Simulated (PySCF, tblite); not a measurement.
**C₆H₁₁AlBrN: geometry, infrared bands and NMR shifts**

What infrared bands and NMR shifts should C₆H₁₁AlBrN (`C=[CH][Al]([Br])[N]1CCCC1`) show?

The runs use tblite 0.8.0 and PySCF 2.14.0, with density-fitted response routines of our own; the level of theory stands in each step. All values are computed, except where a source is named. Atoms count from 0, in the outputs and in this text.

## 1. The starting structure

20 atoms, charge 0, multiplicity 1; geometry from: force field or distance geometry start.

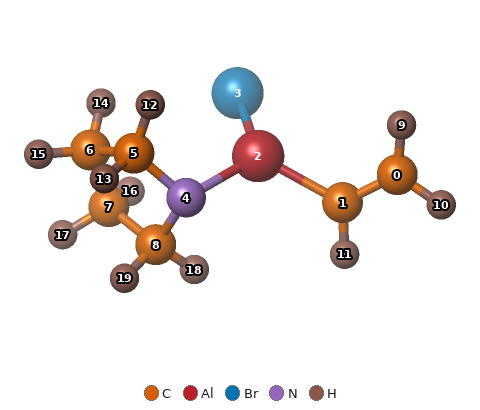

The starting geometry (carbon orange, aluminium red, bromine blue, nitrogen purple, hydrogen brown), atoms numbered.

## 2. Optimising the geometry with GFN2-xTB

The job: settings as JSON, then the geometry in Å.

```
{"job": {"kind": "relax", "xc": "GFN2-xTB", "basis": "xTB"}, "charge": 0, "multiplicity": 1}
C      3.976700     0.731100    -0.105100
C      2.923300    -0.018000    -0.386100
Al     1.091800     0.695800    -0.430900
Br     0.404500     1.672400    -2.505700
N     -0.204800    -0.212600     0.678000
C     -1.360700     0.586300     0.974900
C     -2.311800     0.394300    -0.188500
C     -1.834100    -0.801200    -0.953600
C     -0.738400    -1.343000    -0.062700
H      3.947700     1.780800     0.114100
H      4.946400     0.235900    -0.098300
H      3.087800    -1.088700    -0.575300
H     -1.141100     1.645100     1.199900
H     -1.847700     0.096000     1.853000
H     -2.249500     1.306100    -0.794300
H     -3.325500     0.223100     0.270100
H     -1.496000    -0.552800    -1.963300
H     -2.703700    -1.507800    -1.039000
H      0.078500    -1.808800    -0.594600
H     -1.248200    -2.023300     0.662300
```

On the command line:

```bash
$ OMP_NUM_THREADS=1 python probes_run.py task.json out
```

The driver reads the jobs from task.json and runs them one after another.

Log:

```text
step      E/eV     max force
  0    -722.10485    2.625
  1    -722.36291    1.409
  2    -722.49565    0.880
  3    -722.59379    1.115
  4    -722.65125    0.696
  5    -722.68544    0.490
  6    -722.71339    0.438
  7    -722.73474    0.358
  8    -722.74703    0.257
  9    -722.75712    0.266
 10    -722.76660    0.293
 11    -722.77758    0.287
 12    -722.78975    0.269
 13    -722.80212    0.274
 14    -722.81218    0.251
 15    -722.81913    0.186
 16    -722.82551    0.228
 17    -722.83455    0.251
 18    -722.84627    0.315
 19    -722.85827    0.306
 20    -722.86920    0.249
 21    -722.87979    0.223
 22    -722.89080    0.304
 23    -722.90427    0.361
 24    -722.91771    0.323
 25    -722.92931    0.305
 26    -722.94191    0.293
 27    -722.95596    0.311
 28    -722.96950    0.363
 29    -722.98188    0.262
 30    -722.99400    0.268
 31    -723.00788    0.264
 32    -723.02970    0.331
 33    -723.04738    0.348
 34    -723.06564    0.291
 35    -723.07860    0.248
 36    -723.09063    0.252
 37    -723.09809    0.288
 38    -723.10471    0.213
 39    -723.11043    0.177
 40    -723.11565    0.169
 41    -723.11800    0.163
 42    -723.12319    0.157
 43    -723.12861    0.149
 44    -723.13462    0.168
 45    -723.14103    0.196
 46    -723.14733    0.196
 47    -723.15258    0.167
 48    -723.15644    0.129
 49    -723.15926    0.114
 50    -723.16153    0.116
 51    -723.16335    0.078
 52    -723.16462    0.089
 53    -723.16559    0.070
 54    -723.16652    0.081
 55    -723.16752    0.059
 56    -723.16827    0.072
 57    -723.16900    0.073
 58    -723.16984    0.073
 59    -723.17088    0.074
 60    -723.17197    0.067
 61    -723.17291    0.066
 62    -723.17364    0.055
 63    -723.17426    0.051
 64    -723.17480    0.046
 65    -723.17529    0.049
 66    -723.17580    0.064
 67    -723.17637    0.060
 68    -723.17699    0.064
 69    -723.17768    0.076
 70    -723.17847    0.077
 71    -723.17946    0.080
 72    -723.18064    0.094
 73    -723.18186    0.074
 74    -723.18299    0.084
 75    -723.18406    0.081
 76    -723.18534    0.082
 77    -723.18705    0.114
 78    -723.18925    0.135
 79    -723.19176    0.130
 80    -723.19444    0.123
 81    -723.19765    0.116
 82    -723.20157    0.122
 83    -723.20501    0.193
 84    -723.20521    0.518
 85    -723.21057    0.146
 86    -723.21308    0.104
 87    -723.21846    0.110
 88    -723.22231    0.131
 89    -723.22486    0.106
 90    -723.22643    0.075
 91    -723.22705    0.084
 92    -723.22785    0.079
 93    -723.22871    0.069
 94    -723.22944    0.067
 95    -723.23049    0.073
 96    -723.23157    0.064
 97    -723.23232    0.068
 98    -723.23278    0.048
 99    -723.23321    0.039
100    -723.23365    0.046
101    -723.23405    0.058
102    -723.23440    0.055
103    -723.23473    0.040
104    -723.23512    0.045
105    -723.23555    0.046
106    -723.23598    0.047
107    -723.23635    0.047
108    -723.23668    0.050
109    -723.23702    0.055
110    -723.23738    0.056
111    -723.23778    0.038
112    -723.23819    0.052
113    -723.23862    0.069
114    -723.23913    0.075
115    -723.23984    0.086
116    -723.24094    0.085
117    -723.24254    0.077
118    -723.24433    0.079
119    -723.24589    0.070
120    -723.24690    0.075
121    -723.24779    0.086
122    -723.24883    0.074
123    -723.25055    0.072
124    -723.25110    0.081
125    -723.25193    0.053
126    -723.25241    0.045
127    -723.25280    0.059
128    -723.25310    0.052
129    -723.25361    0.041
130    -723.25392    0.047
131    -723.25419    0.043
132    -723.25447    0.037
133    -723.25482    0.042
134    -723.25520    0.046
135    -723.25558    0.045
136    -723.25596    0.039
137    -723.25639    0.046
138    -723.25690    0.045
139    -723.25724    0.070
140    -723.25748    0.032
141    -723.25762    0.025
142    -723.25771    0.021
143    -723.25777    0.015
144    -723.25781    0.009
```

Relaxation path: (not every step is listed)

```tsv
step	energy from step 0 (eV)	largest force (eV/Å)
0	0.0000	2.6252
1	-0.2581	1.4093
2	-0.3908	0.8796
3	-0.4889	1.1149
4	-0.5464	0.6961
5	-0.5806	0.4905
6	-0.6085	0.4378
7	-0.6299	0.3576
8	-0.6422	0.2575
21	-0.7749	0.2227
34	-0.9608	0.2910
47	-1.0477	0.1668
60	-1.0671	0.0669
73	-1.0770	0.0740
86	-1.1082	0.1044
99	-1.1284	0.0389
112	-1.1333	0.0524
125	-1.1471	0.0527
138	-1.1520	0.0455
139	-1.1524	0.0703
140	-1.1526	0.0318
141	-1.1528	0.0253
142	-1.1529	0.0211
143	-1.1529	0.0153
144	-1.1530	0.0090
```

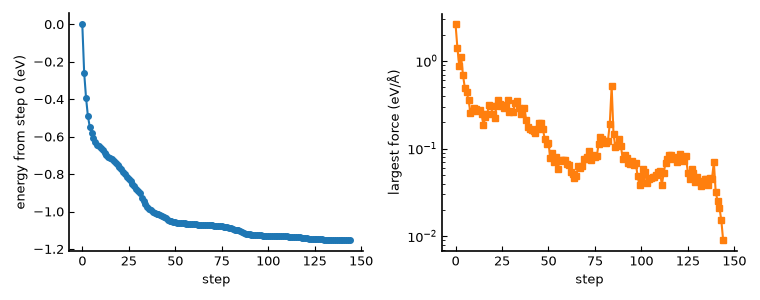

Energy and force, step by step.

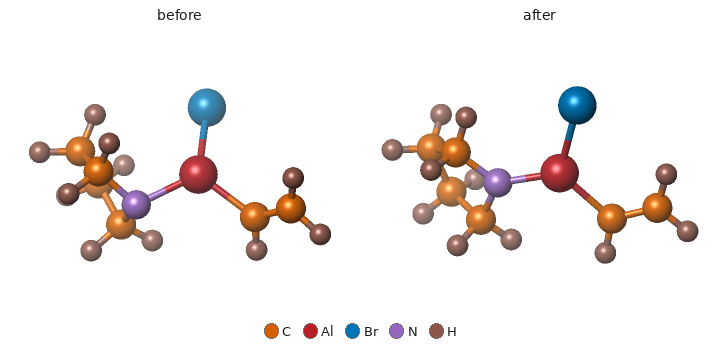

The geometry before (left) and after (right).

Close pairs (by a distance rule), those that changed most:

```tsv
bond	before (Å)	after (Å)	change (Å)
Al2–N4	1.933	1.787	-0.146
Al2–Br3	2.394	2.258	-0.136
C6–C7	1.498	1.540	+0.043
C6–H15	1.126	1.089	-0.037
C7–H17	1.124	1.088	-0.036
C5–C6	1.515	1.541	+0.026
C7–C8	1.513	1.535	+0.023
N4–C5	1.436	1.457	+0.021
```

The end geometry stands in the next job.

## 3. Harmonic vibrations with GFN2-xTB

The job: settings as JSON, then the geometry in Å.

```
{"job": {"kind": "ir", "xc": "GFN2-xTB", "basis": "xTB"}, "charge": 0, "multiplicity": 1}
C      4.054795     0.422908    -0.646412
C      2.901590    -0.189115    -0.379348
Al     1.290769     0.882040     0.007157
Br     1.470578     3.130524     0.105392
N     -0.318919     0.176355     0.329653
C     -1.596278     0.826193     0.594007
C     -2.582352     0.184983    -0.401986
C     -1.907112    -1.137873    -0.810289
C     -0.672482    -1.214039     0.098889
H      4.134239     1.503059    -0.662790
H      4.973046    -0.108591    -0.862050
H      2.891450    -1.278566    -0.380126
H     -1.516427     1.909359     0.477544
H     -1.917637     0.612106     1.622994
H     -2.729087     0.828545    -1.268418
H     -3.550941     0.017968     0.066262
H     -1.592882    -1.100117    -1.853585
H     -2.561008    -1.997628    -0.678346
H      0.160725    -1.756715    -0.351785
H     -0.937217    -1.700718     1.048189
```

Log:

```text
mode    cm-1     km/mol
  1      31.4      0.50
  2      57.7      1.33
  3      61.9      0.11
  4      82.6      3.56
  5      84.2      0.96
  6      96.9      0.14
  7     177.3     11.17
  8     186.6     10.87
  9     228.2     11.60
 10     319.4     12.04
 11     366.4      3.87
 12     409.1     42.81
 13     529.2     58.15
 14     628.6      6.90
 15     643.2    105.57
 16     718.8     39.68
 17     837.6      3.81
 18     873.3      1.40
 19     926.6      9.49
 20     953.9      8.99
 21     965.6     13.19
 22     975.6     20.31
 23     989.5      2.09
 24    1032.4     11.22
 25    1042.6     94.18
 26    1090.0      2.12
 27    1096.8     21.99
 28    1131.7     39.68
 29    1173.6      5.47
 30    1178.0      8.18
 31    1212.6      4.67
 32    1233.1     13.67
 33    1257.2     29.45
 34    1288.1      4.56
 35    1297.4      6.76
 36    1307.6      2.36
 37    1311.1     20.79
 38    1405.9      6.85
 39    1471.4      0.41
 40    1480.7      0.02
 41    1483.5      0.30
 42    1501.3      1.26
 43    1614.5      6.34
 44    2866.2     22.14
 45    2869.5    117.56
 46    2951.9     27.90
 47    2959.6     35.04
 48    2963.8     59.57
 49    2986.5     10.90
 50    3004.2     72.17
 51    3010.0     37.59
 52    3017.3     62.49
 53    3030.6     28.44
 54    3044.9     72.64
```

The strongest bands and the atoms that carry them (share of the mass-weighted mode):

```tsv
cm⁻¹	km/mol	atoms
529	58.1	Al2 54 %, N4 20 %
643	105.6	Al2 44 %, C1 29 %
1043	94.2	N4 29 %, H18 13 %
2870	117.6	H13 70 %, H19 23 %
2964	59.6	H18 82 %
3004	72.2	H14 30 %, H15 30 %, H16 29 %
3017	62.5	H17 56 %, H15 30 %
3045	72.6	H10 61 %, H9 29 %
```

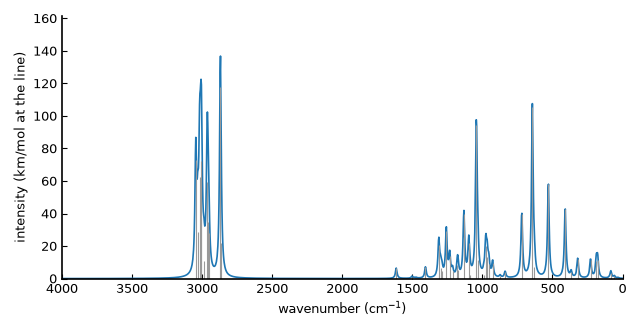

The infrared spectrum from these modes, unscaled. Lines are broadened to a width of 14 cm⁻¹ (Lorentzian).

## 4. Nuclear shieldings: PBE0/pcSseg-1

Settings changed since step 3:

```diff
@@ -1,2 +1,2 @@
-{"job": {"kind": "ir", "xc": "GFN2-xTB", "basis": "xTB"}, "charge": 0, "multiplicity": 1}
+{"job": {"kind": "nmr", "xc": "PBE0", "basis": "pcSseg-1"}, "charge": 0, "multiplicity": 1}
 C      4.054795     0.422908    -0.646412
```

Method: GIAO PBE0/pcSseg-1 NMR shielding, non-relativistic, gas phase.

Log:

```text
coarse grid: 77080 points
cycle   1  E = -3105.5213593753  dE = -2.825e-01  |g| = 8.265e-01  |ddm| = 4.133e+00
cycle   2  E = -3105.4775265877  dE =  4.383e-02  |g| = 7.420e-01  |ddm| = 9.953e-01
cycle   3  E = -3105.5769706860  dE = -9.944e-02  |g| = 2.901e-01  |ddm| = 7.827e-01
cycle   4  E = -3105.5944580008  dE = -1.749e-02  |g| = 6.563e-02  |ddm| = 2.530e-01
cycle   5  E = -3105.5954192727  dE = -9.613e-04  |g| = 1.726e-02  |ddm| = 6.949e-02
cycle   6  E = -3105.5954852527  dE = -6.598e-05  |g| = 2.629e-03  |ddm| = 1.500e-02
cycle   7  E = -3105.5954864535  dE = -1.201e-06  |g| = 1.221e-03  |ddm| = 3.211e-03
final grid: 162296 points
cycle   8  E = -3105.5954890194  dE =  3.735e-07  |g| = 1.805e-03  |ddm| = 3.054e-03
cycle   9  E = -3105.5954876290  dE =  1.390e-06  |g| = 2.924e-03  |ddm| = 3.641e-03
cycle  10  E = -3105.5954898574  dE = -2.228e-06  |g| = 2.713e-04  |ddm| = 2.277e-03
cycle  11  E = -3105.5954898766  dE = -1.928e-08  |g| = 1.562e-05  |ddm| = 2.155e-04
cycle  12  E = -3105.5954898767  dE = -6.366e-11  |g| = 6.358e-06  |ddm| = 2.292e-05
converged SCF energy = -3105.5954898767

GIAO shielding tensors (ppm)
atom      isotropic    diamagn.    paramagn.     s11        s22        s33       span
  0 C       31.313     250.760    -219.447   -101.762     30.200    165.502    267.264
  1 C       45.030     259.559    -214.529    -69.097     25.782    178.405    247.502
  2 Al     392.278     800.528    -408.250    350.075    397.389    429.370     79.295
  3 Br    2809.285    3127.406    -318.121   2564.770   2891.894   2971.191    406.421
  4 N      163.519     327.442    -163.923    103.605    164.283    222.668    119.063
  5 C      133.347     242.655    -109.308     98.886    132.124    169.031     70.144
  6 C      160.053     250.427     -90.374    133.180    169.190    177.789     44.609
  7 C      157.092     249.765     -92.673    132.002    162.449    176.824     44.822
  8 C      133.413     244.705    -111.291    100.055    133.262    166.922     66.867
  9 H       24.911      30.089      -5.177     21.578     22.647     30.509      8.931
 10 H       24.672      26.725      -2.053     21.794     23.980     28.243      6.450
 11 H       25.008      32.103      -7.095     22.679     24.049     28.296      5.617
 12 H       27.668      30.353      -2.685     21.335     29.364     32.305     10.970
 13 H       28.750      29.620      -0.870     22.487     27.666     36.097     13.611
 14 H       30.037      30.097      -0.060     25.209     28.013     36.889     11.680
 15 H       30.102      29.135       0.966     24.921     27.579     37.805     12.884
 16 H       30.226      31.042      -0.817     25.607     27.984     37.086     11.479
 17 H       29.959      29.584       0.375     24.904     27.291     37.682     12.778
 18 H       27.985      32.376      -4.391     22.307     28.120     33.529     11.222
 19 H       28.813      30.737      -1.923     22.668     27.390     36.382     13.714
```

Run time: 66 s. Hardware: 1 thread of Arm Neoverse V2, shared host; peak memory 1 GiB.

Shifts follow as δ = σ(reference) − σ, with reference shieldings (ppm) from runs at the same level and on the same kind of geometry: ¹H TMS 31.72, ¹³C TMS 186.9, ¹⁵N NH3 267.7, ²⁷Al AlH4- 490.0, ⁷⁹Br HBr 2622. The references are single molecules in the gas phase, so shifts against H2O, NH3, PH3, H3PO4 or CFCl3 are not on the usual liquid scales and can be off by tens of ppm. Shifts against hydride references such as AlH4− lie on their own scale. Atoms listed in one row are averaged.

```tsv
atoms	environment	σ (ppm)	δ (ppm)
C0	terminal =CH2 carbon	31.3	155.6
C1	alkene CH	45.0	141.9
C5, C8	sp3 CH2 bonded to N	133.4	53.5
C6, C7	sp3 CH2 in a ring	158.6	28.4
H10	hydrogen on a terminal =CH2 carbon	24.67	7.04
H9	hydrogen on a terminal =CH2 carbon	24.91	6.81
H11	hydrogen on an alkene CH	25.01	6.71
H12, H13, H18, H19	hydrogen on an sp3 CH2 bonded to N	28.30	3.41
H14, H15, H16, H17	hydrogen on an sp3 CH2 in a ring	30.08	1.64
Al2	aluminium bonded to C, Br, N	392.3	97.7
Br3	bromine bonded to Al	2809	-187
N4	nitrogen bonded to 2 C, Al, in a 5-membered ring	163.5	104.2
```

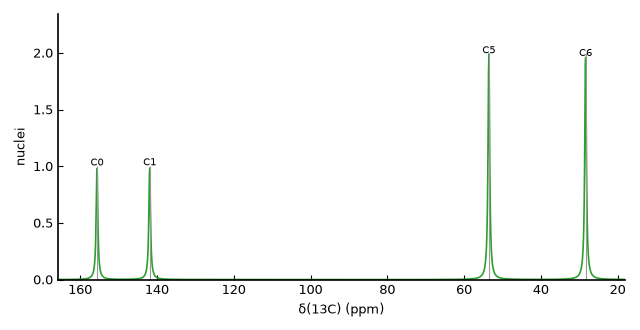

¹³C lines at the computed shifts, without couplings. Lines are broadened to a width of 0.51 ppm (Lorentzian).

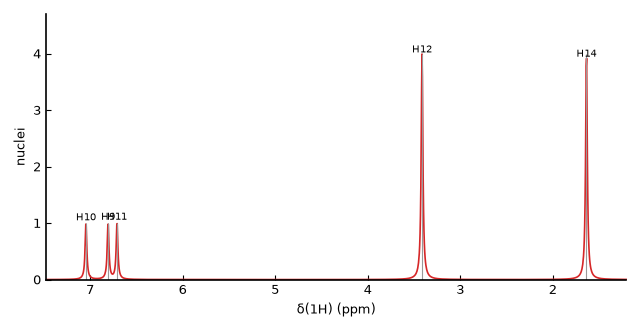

¹H lines at the computed shifts, without couplings. Lines are broadened to a width of 0.02 ppm (Lorentzian).

The run also stored atomic charges by several schemes (e):

```tsv
atoms	Mulliken	IAO	Hirshfeld	ESP fit
C0	-0.15	-0.25	-0.08	-0.30
C1	-0.53	-0.48	-0.20	-0.36
Al2	1.08	0.88	0.49	0.66
Br3	-0.42	-0.30	-0.18	-0.25
N4	-0.87	-0.52	-0.23	-0.52
C5, C8	0.02	-0.14	-0.03	0.17
C6, C7	-0.24	-0.27	-0.07	0.01
```

ESP fit charges:

C0 -0.30; C1 -0.36; Al2 0.66; Br3 -0.25; N4 -0.52; C5 0.12; C6 0.07; C7 -0.05; C8 0.21; H9 0.13; H10 0.17; H11 0.16; H12 -0.01; H13 0.01; H14 -0.01; H15 -0.01; H16 0.02; H17 0.00; H18 -0.02; H19 -0.01

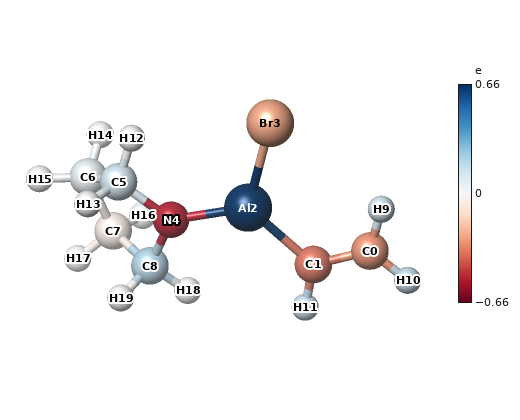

ESP fit charges, as colours on the atoms.

Mayer bond orders: C0–C1 1.96, C1–Al2 0.87, Al2–Br3 0.89, Al2–N4 0.98, N4–C5 0.94, C5–C6 1.02, C6–C7 1.04, C7–C8 1.02, C8–N4 0.95.

Ring of atoms N4, C5, C6, C7, C8: NICS(0) -7.0, NICS(1) -4.4, NICS(1)zz -6.1 ppm (means of both faces).

## 5. Summary of results

| quantity | value |
| --- | --- |
| strongest single infrared mode (GFN2-xTB) | 2870 cm⁻¹, 118 km/mol |
| zero-point energy (GFN2-xTB) | 99.3 kcal/mol |
| ¹³C shifts against TMS (PBE0/pcSseg-1, means over atoms taken as alike) | 155.6, 141.9, 53.5, 28.4 ppm |
| ¹H shifts against TMS (PBE0/pcSseg-1, means over atoms taken as alike) | 7.04, 6.81, 6.71, 3.41, 1.64 ppm |
| ²⁷Al shifts against AlH4- (PBE0/pcSseg-1) | 97.7 ppm |
| ⁷⁹Br shifts against HBr (PBE0/pcSseg-1) | -187 ppm |
| ¹⁵N shifts against NH3 (PBE0/pcSseg-1) | 104.2 ppm |

What this shows: Relaxing lowered the energy by 1.153 eV in 144 steps; the close pair that moved most is Al2–N4, from 1.933 to 1.787 Å. All 54 modes are real, so the xTB geometry is a minimum. GFN2-xTB is a fitted tight-binding method: band positions and strengths are rough. Its intensities can rank the bands wrongly. The most deshielded carbon is C0 (terminal =CH2 carbon), at 155.6 ppm: as expected for a trigonal carbon in a double bond. At PBE0/pcSseg-1: Shielding is most anisotropic at Br3 (span 406 ppm, paramagnetic term -318 ppm). Spin-orbit coupling is left out, which matters for shieldings and couplings at and beside the heavy atoms.
